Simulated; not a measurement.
# BSi4H9: geometry relaxation

The run: geometry relaxation of BSi4H9, SMILES B1[SiH2][SiH2][SiH2][SiH2]1. Method and program: RKS PBE-D4/def2-SVP.

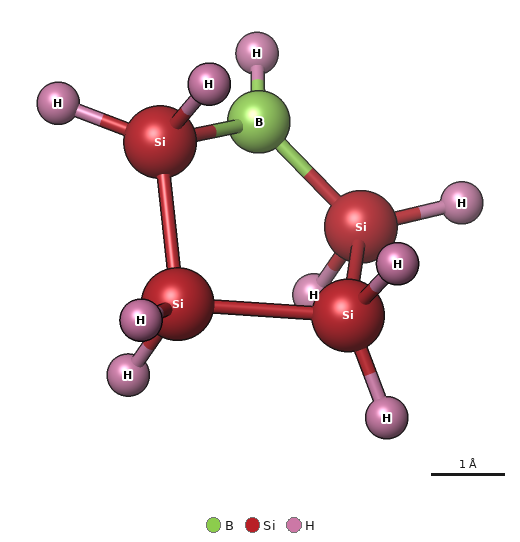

Fig. 1: The starting structure (ball-and-stick view, seen at a tilt).

### Results in brief

| quantity | value |
| --- | --- |
| outcome | converged |
| total energy | −32304.3314 eV |
| mean-field energy | −32303.8783 eV |
| largest force (length of the vector) at the end | 0.001 eV/Å |
| hardware | 1 thread of Arm Neoverse V2, 24 GiB of memory available, shared host |
| wall time | 49 s |
| peak memory | 0.18 GiB |

### Input file
```yaml
crystal:
  periodic: [false, false, false]
  atoms:
    - { symbol: B, position_ang: [0.477206, 0.812516, 1.675564] }
    - { symbol: Si, position_ang: [-1.377627, 0.884229, 0.893023] }
    - { symbol: Si, position_ang: [-1.207871, 0.193135, -1.361028] }
    - { symbol: Si, position_ang: [0.509982, -1.40039, -1.068302] }
    - { symbol: Si, position_ang: [1.781184, -0.192431, 0.516644] }
    - { symbol: H, position_ang: [0.776433, 1.32467, 2.736357] }
    - { symbol: H, position_ang: [-2.265607, 2.064374, 1.192796] }
    - { symbol: H, position_ang: [-1.979393, -0.337646, 1.572346] }
    - { symbol: H, position_ang: [-0.718961, 1.308209, -2.249747] }
    - { symbol: H, position_ang: [-2.491736, -0.358322, -1.922149] }
    - { symbol: H, position_ang: [-0.061823, -2.662872, -0.4753] }
    - { symbol: H, position_ang: [1.273334, -1.744761, -2.319641] }
    - { symbol: H, position_ang: [2.313318, 0.971677, -0.307434] }
    - { symbol: H, position_ang: [2.958561, -0.891687, 1.14557] }
basis:
  gaussian: { orbitals: def2-SVP }
hamiltonian:
  xc: pbe
  dispersion: d4
output:
  forces: true
relax:
  f_tol: 0.003
  max_steps: 120
```

Run as:
```bash
dft run input.yaml --threads 1 --pin off --max-ram 2560MiB --backend cpu --events-out ev --progress --plain --runs-dir out
```

### What the program printed
```
The last accepted step is kept in [file] (removed where the run ends without a failure and the disk answers)
Engine: dft, aarch64-unknown-linux-gnu
Functional definition: PBE
  parameter kappa = 0.804
  parameter beta = 0.06672455060314922
  exchange = pbe_x(kappa = kappa, mu = beta*pi^2/3)
  correlation = pbe_c(beta = beta)
1460 factors; their error is unknown
mean field evaluation 1: about -32301.7153 eV, gradient 2.2e1 eV
mean field evaluation 2: about -32301.7666 eV, gradient 2.3e1 eV
mean field evaluation 4: about -32304.0096 eV, gradient 1.1e0 eV
mean field evaluation 8: about -32304.0124 eV, gradient 2.4e-2 eV
mean field evaluation 16: about -32303.8786 eV, gradient 7.3e-5 eV
mean field -32303.87859966 eV, -1187.1456421822 hartree, gradient 7.3e-5 eV, S^2 0.000000; 0 other end points of the search recorded, 0 dependent functions left out
the calculation of the forces begins
reference -32303.87864451 eV, -1187.1456438304 hartree; 35, 35 occupied and 96, 96 virtual orbitals, 1460 factors
relax step   1: F+E_penalty+E_count = -32304.33108087 eV  Δ(F+E_penalty+E_count) = +0.000e0 eV  max|allowed force component| = 2.014e-2 eV/Å  Δτ_max = 0.0000 Å  (26 SCF iters, accepted)
these checks for a lower state are left out or cut short: starts, cluster_reference, orbital_swaps, neighbouring_geometries, increment
1460 factors; their error is unknown
mean field -32303.87864384 eV, -1187.1456438057 hartree, gradient 2.3e-5 eV, S^2 0.000000; 0 other end points of the search recorded, 0 dependent functions left out
the calculation of the forces begins
reference -32303.87868867 eV, -1187.1456454532 hartree; 35, 35 occupied and 96, 96 virtual orbitals, 1460 factors
relax step   2: F+E_penalty+E_count = -32304.33114695 eV  Δ(F+E_penalty+E_count) = -6.608e-5 eV  max|allowed force component| = 8.917e-3 eV/Å  Δτ_max = 0.0046 Å  (22 SCF iters, accepted)
these checks for a lower state are left out or cut short: starts, cluster_reference, orbital_swaps, neighbouring_geometries, increment
1460 factors; their error is unknown
mean field -32303.87860065 eV, -1187.1456422186 hartree, gradient 2.4e-5 eV, S^2 0.000000; 0 other end points of the search recorded, 0 dependent functions left out
the calculation of the forces begins
reference -32303.87864547 eV, -1187.1456438655 hartree; 35, 35 occupied and 96, 96 virtual orbitals, 1460 factors
relax step   3: F+E_penalty+E_count = -32304.33118555 eV  Δ(F+E_penalty+E_count) = -3.860e-5 eV  max|allowed force component| = 4.086e-3 eV/Å  Δτ_max = 0.0042 Å  (22 SCF iters, accepted)
these checks for a lower state are left out or cut short: starts, cluster_reference, orbital_swaps, neighbouring_geometries, increment
1460 factors; their error is unknown
mean field evaluation 32: about -32303.8784 eV, gradient 5.3e-4 eV
mean field -32303.87837759 eV, -1187.1456340212 hartree, gradient 1.2e-5 eV, S^2 0.000000; 0 other end points of the search recorded, 0 dependent functions left out
the calculation of the forces begins
reference -32303.87842235 eV, -1187.1456356660 hartree; 35, 35 occupied and 96, 96 virtual orbitals, 1460 factors
relax step   4: F+E_penalty+E_count = -32304.33126095 eV  Δ(F+E_penalty+E_count) = -7.540e-5 eV  max|allowed force component| = 2.631e-2 eV/Å  Δτ_max = 0.0137 Å  (23 SCF iters, accepted)
these checks for a lower state are left out or cut short: starts, cluster_reference, orbital_swaps, neighbouring_geometries, increment
1460 factors; their error is unknown
mean field -32303.87819752 eV, -1187.1456274038 hartree, gradient 1.0e-5 eV, S^2 0.000000; 0 other end points of the search recorded, 0 dependent functions left out
the calculation of the forces begins
reference -32303.87824224 eV, -1187.1456290471 hartree; 35, 35 occupied and 96, 96 virtual orbitals, 1460 factors
relax step   5: F+E_penalty+E_count = -32304.33129398 eV  Δ(F+E_penalty+E_count) = -3.303e-5 eV  max|allowed force component| = 2.554e-2 eV/Å  Δτ_max = 0.0103 Å  (23 SCF iters, accepted)
these checks for a lower state are left out or cut short: starts, cluster_reference, orbital_swaps, neighbouring_geometries, increment
1460 factors; their error is unknown
mean field -32303.87818159 eV, -1187.1456268184 hartree, gradient 2.1e-5 eV, S^2 0.000000; 0 other end points of the search recorded, 0 dependent functions left out
the calculation of the forces begins
reference -32303.87822630 eV, -1187.1456284614 hartree; 35, 35 occupied and 96, 96 virtual orbitals, 1460 factors
relax step   6: F+E_penalty+E_count = -32304.33132177 eV  Δ(F+E_penalty+E_count) = -2.779e-5 eV  max|allowed force component| = 1.241e-2 eV/Å  Δτ_max = 0.0033 Å  (22 SCF iters, accepted)
these checks for a lower state are left out or cut short: starts, cluster_reference, orbital_swaps, neighbouring_geometries, increment
1460 factors; their error is unknown
mean field -32303.87820679 eV, -1187.1456277444 hartree, gradient 2.0e-5 eV, S^2 0.000000; 0 other end points of the search recorded, 0 dependent functions left out
the calculation of the forces begins
reference -32303.87825150 eV, -1187.1456293875 hartree; 35, 35 occupied and 96, 96 virtual orbitals, 1460 factors
relax step   7: F+E_penalty+E_count = -32304.33133297 eV  Δ(F+E_penalty+E_count) = -1.120e-5 eV  max|allowed force component| = 9.201e-4 eV/Å  Δτ_max = 0.0022 Å  (21 SCF iters, accepted)
1460 factors; their error is unknown
mean field evaluation 64: about -32303.8781 eV, gradient 1.6e-1 eV
```

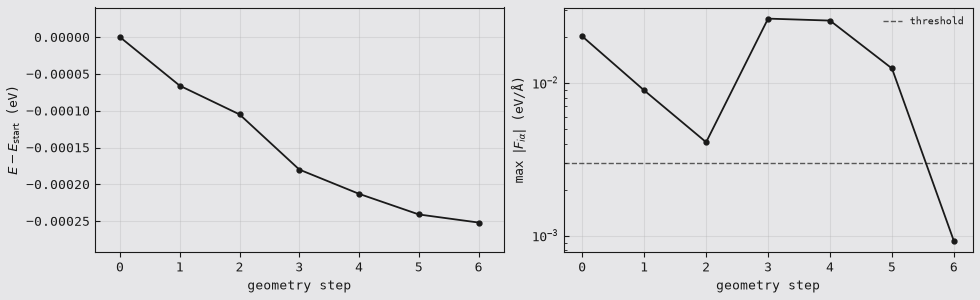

Fig. 2: Progress of the relaxation, step by step (the first geometry is step 0 here and step 1 in the log).

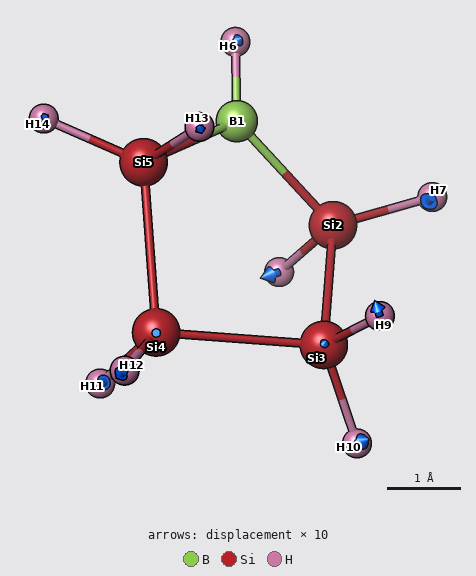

Fig. 3: The starting structure with the displacements as blue arrows, magnified 10 times (ball-and-stick view, seen at a tilt). The two geometries are laid on each other by the best rigid fit. Over 6 geometry steps the energy falls by next to nothing (0.0 eV). Largest force component: 0.02 eV/Å at the start, 0.00092 eV/Å at the end. H7 moves most after the best rigid fit: 0.035 Å. By element the largest moves are H 0.035 Å, Si 0.010 Å, B 0.008 Å. (Atoms are counted from 1 in the order of the input.)

```
mean field -32303.87820679 eV, -1187.1456277444 hartree, gradient 2.0e-5 eV, S^2 0.000000; 1 other end points of the search recorded, 0 dependent functions left out
the calculation of the forces begins
reference -32303.87825150 eV, -1187.1456293875 hartree; 35, 35 occupied and 96, 96 virtual orbitals, 1460 factors
Total energy: -32304.33137768 eV, -1187.1622814675 hartree
Atom 0 at     0.477739     0.819283     1.671380 Å, force    -0.000024     0.000073     0.000605 eV/Å
Atom 1 at    -1.378334     0.877463     0.893661 Å, force    -0.000418    -0.000262    -0.000352 eV/Å
Atom 2 at    -1.202203     0.200849    -1.364066 Å, force    -0.000359     0.000429     0.000565 eV/Å
Atom 3 at     0.503241    -1.403714    -1.062387 Å, force     0.000758     0.000087     0.000304 eV/Å
Atom 4 at     1.779315    -0.189618     0.513599 Å, force     0.000023     0.000134    -0.000377 eV/Å
Atom 5 at     0.780230     1.338841     2.728595 Å, force    -0.000095    -0.000237    -0.000920 eV/Å
Atom 6 at    -2.284483     2.039515     1.209326 Å, force    -0.000083     0.000011     0.000078 eV/Å
Atom 7 at    -1.959653    -0.360729     1.562210 Å, force     0.000203    -0.000061     0.000284 eV/Å
Atom 8 at    -0.696794     1.317876    -2.241094 Å, force     0.000182    -0.000003    -0.000228 eV/Å
Atom 9 at    -2.485996    -0.336200    -1.938586 Å, force    -0.000032     0.000064     0.000005 eV/Å
Atom 10 at    -0.080053    -2.655844    -0.458803 Å, force    -0.000256     0.000051    -0.000010 eV/Å
Atom 11 at     1.264335    -1.764866    -2.310142 Å, force     0.000029    -0.000130    -0.000182 eV/Å
Atom 12 at     2.309428     0.969820    -0.318798 Å, force     0.000224    -0.000080     0.000017 eV/Å
Atom 13 at     2.960228    -0.881976     1.143803 Å, force    -0.000152    -0.000077     0.000210 eV/Å
Dipole moment:     0.013212     0.022301     0.045707 e Å
```

### Trajectory as extended XYZ (Å, eV, eV/Å), 7 frames, from step=1 to step=7
```
14
Properties=species:S:1:pos:R:3:forces:R:3 step=1 energy=-32304.33108
B     0.4772    0.8125    1.6756   -0.0039  -0.0086  -0.0201
Si   -1.3776    0.8842    0.8930    0.0086   0.0021  -0.0084
Si   -1.2079    0.1931   -1.3610   -0.0031  -0.0049   0.0012
Si    0.5100   -1.4004   -1.0683    0.0010   0.0025  -0.0015
Si    1.7812   -0.1924    0.5166   -0.0126  -0.0065   0.0021
H     0.7764    1.3247    2.7364    0.0046   0.0084   0.0158
H    -2.2656    2.0644    1.1928   -0.0027  -0.0022   0.0074
H    -1.9794   -0.3376    1.5723   -0.0015  -0.0020   0.0016
H    -0.7190    1.3082   -2.2497    0.0024   0.0007   0.0004
H    -2.4917   -0.3583   -1.9221    0.0018   0.0031  -0.0013
H    -0.0618   -2.6629   -0.4753   -0.0016   0.0013   0.0007
H     1.2733   -1.7448   -2.3196   -0.0010  -0.0014   0.0021
H     2.3133    0.9717   -0.3074    0.0040   0.0023  -0.0021
H     2.9586   -0.8917    1.1456    0.0040   0.0052   0.0020
14
Properties=species:S:1:pos:R:3:forces:R:3 step=2 energy=-32304.33115
B     0.4773    0.8129    1.6748   -0.0023  -0.0041  -0.0089
Si   -1.3773    0.8839    0.8923    0.0016   0.0020   0.0016
Si   -1.2080    0.1930   -1.3618   -0.0003   0.0031  -0.0003
Si    0.5093   -1.4006   -1.0683    0.0010  -0.0030   0.0011
Si    1.7807   -0.1930    0.5165   -0.0026   0.0015   0.0028
H     0.7768    1.3258    2.7359    0.0012   0.0028   0.0037
H    -2.2665    2.0621    1.1967   -0.0018  -0.0008   0.0005
H    -1.9786   -0.3385    1.5715    0.0018  -0.0035   0.0003
H    -0.7173    1.3081   -2.2495    0.0016   0.0005   0.0005
H    -2.4919   -0.3566   -1.9244    0.0011   0.0010  -0.0004
H    -0.0638   -2.6621   -0.4747   -0.0008   0.0004   0.0007
H     1.2727   -1.7465   -2.3191   -0.0008  -0.0010   0.0008
H     2.3138    0.9708   -0.3078   -0.0002   0.0016  -0.0022
H     2.9597   -0.8886    1.1467    0.0004  -0.0008  -0.0001
14
Properties=species:S:1:pos:R:3:forces:R:3 step=3 energy=-32304.33119
B     0.4772    0.8134    1.6739   -0.0005   0.0022   0.0033
Si   -1.3776    0.8833    0.8924   -0.0012   0.0009   0.0040
Si   -1.2071    0.1941   -1.3620   -0.0011   0.0027  -0.0016
Si    0.5086   -1.4013   -1.0677    0.0004  -0.0022   0.0014
Si    1.7803   -0.1927    0.5160    0.0038   0.0022   0.0010
H     0.7769    1.3273    2.7349   -0.0004  -0.0012  -0.0041
H    -2.2686    2.0595    1.1993   -0.0007  -0.0011  -0.0018
H    -1.9766   -0.3407    1.5709    0.0028  -0.0025  -0.0015
H    -0.7144    1.3092   -2.2487    0.0013   0.0000   0.0012
H    -2.4907   -0.3542   -1.9262   -0.0002   0.0008  -0.0011
H    -0.0658   -2.6619   -0.4731   -0.0008   0.0009   0.0008
H     1.2717   -1.7488   -2.3181   -0.0003  -0.0008  -0.0001
H     2.3131    0.9707   -0.3092   -0.0021  -0.0005  -0.0011
H     2.9599   -0.8871    1.1464   -0.0010  -0.0013  -0.0005
14
Properties=species:S:1:pos:R:3:forces:R:3 step=4 energy=-32304.33126
B     0.4776    0.8154    1.6720    0.0034   0.0157   0.0263
Si   -1.3775    0.8806    0.8926   -0.0118  -0.0012   0.0048
Si   -1.2054    0.1972   -1.3632    0.0084   0.0038  -0.0013
Si    0.5058   -1.4024   -1.0645   -0.0041  -0.0039  -0.0014
Si    1.7799   -0.1918    0.5154    0.0114   0.0047  -0.0069
H     0.7782    1.3326    2.7320   -0.0046  -0.0092  -0.0185
H    -2.2756    2.0501    1.2050    0.0020  -0.0032  -0.0023
H    -1.9680   -0.3506    1.5667    0.0037   0.0027  -0.0028
H    -0.7051    1.3129   -2.2451   -0.0009  -0.0010   0.0015
H    -2.4886   -0.3453   -1.9336   -0.0018  -0.0007   0.0001
H    -0.0733   -2.6590   -0.4662    0.0002   0.0003   0.0006
H     1.2675   -1.7561   -2.3140    0.0013  -0.0016  -0.0014
H     2.3102    0.9703   -0.3142   -0.0034  -0.0049   0.0036
H     2.9614   -0.8833    1.1458   -0.0036  -0.0015  -0.0024
14
Properties=species:S:1:pos:R:3:forces:R:3 step=5 energy=-32304.33129
B     0.4773    0.8181    1.6710   -0.0002   0.0108   0.0255
Si   -1.3784    0.8792    0.8934   -0.0047  -0.0050   0.0043
Si   -1.2019    0.2000   -1.3632   -0.0006   0.0000  -0.0055
Si    0.5045   -1.4047   -1.0634   -0.0063   0.0045   0.0037
Si    1.7783   -0.1902    0.5137    0.0148  -0.0001  -0.0060
H     0.7788    1.3366    2.7299   -0.0018  -0.0072  -0.0166
H    -2.2820    2.0434    1.2096    0.0018  -0.0036  -0.0041
H    -1.9618   -0.3575    1.5639    0.0025   0.0046  -0.0027
H    -0.6975    1.3166   -2.2416   -0.0003  -0.0019   0.0010
H    -2.4856   -0.3382   -1.9368   -0.0017   0.0001  -0.0016
H    -0.0779   -2.6580   -0.4612    0.0001   0.0012  -0.0002
H     1.2658   -1.7640   -2.3115    0.0004   0.0008  -0.0007
H     2.3072    0.9708   -0.3182   -0.0022  -0.0053   0.0029
H     2.9604   -0.8814    1.1433   -0.0016   0.0011  -0.0003
14
Properties=species:S:1:pos:R:3:forces:R:3 step=6 energy=-32304.33132
B     0.4776    0.8183    1.6712    0.0000   0.0078   0.0124
Si   -1.3782    0.8777    0.8934   -0.0032   0.0001   0.0024
Si   -1.2020    0.2011   -1.3641    0.0004  -0.0040  -0.0005
Si    0.5032   -1.4043   -1.0622   -0.0008   0.0025  -0.0015
Si    1.7790   -0.1899    0.5136    0.0058   0.0002  -0.0034
H     0.7795    1.3375    2.7292   -0.0011  -0.0039  -0.0075
H    -2.2836    2.0406    1.2090    0.0014  -0.0020  -0.0005
H    -1.9598   -0.3598    1.5636    0.0008   0.0025  -0.0034
H    -0.6963    1.3175   -2.2419   -0.0002  -0.0009   0.0020
H    -2.4858   -0.3360   -1.9384   -0.0003   0.0000  -0.0008
H    -0.0797   -2.6569   -0.4591   -0.0005   0.0014  -0.0001
H     1.2647   -1.7647   -2.3099   -0.0002  -0.0005  -0.0005
H     2.3074    0.9707   -0.3187   -0.0010  -0.0034   0.0015
H     2.9610   -0.8812    1.1430   -0.0009   0.0003  -0.0002
14
Properties=species:S:1:pos:R:3:forces:R:3 step=7 energy=-32304.33133
B     0.4777    0.8193    1.6714    0.0000   0.0001   0.0006
Si   -1.3783    0.8775    0.8937   -0.0004  -0.0003  -0.0004
Si   -1.2022    0.2008   -1.3641   -0.0004   0.0004   0.0006
Si    0.5032   -1.4037   -1.0624    0.0008   0.0001   0.0003
Si    1.7793   -0.1896    0.5136    0.0000   0.0001  -0.0004
H     0.7802    1.3388    2.7286   -0.0001  -0.0002  -0.0009
H    -2.2845    2.0395    1.2093   -0.0001   0.0000   0.0001
H    -1.9597   -0.3607    1.5622    0.0002  -0.0001   0.0003
H    -0.6968    1.3179   -2.2411    0.0002   0.0000  -0.0002
H    -2.4860   -0.3362   -1.9386    0.0000   0.0001   0.0000
H    -0.0801   -2.6558   -0.4588   -0.0003   0.0001   0.0000
H     1.2643   -1.7649   -2.3101    0.0000  -0.0001  -0.0002
H     2.3094    0.9698   -0.3188    0.0002  -0.0001   0.0000
H     2.9602   -0.8820    1.1438   -0.0002  -0.0001   0.0002
```
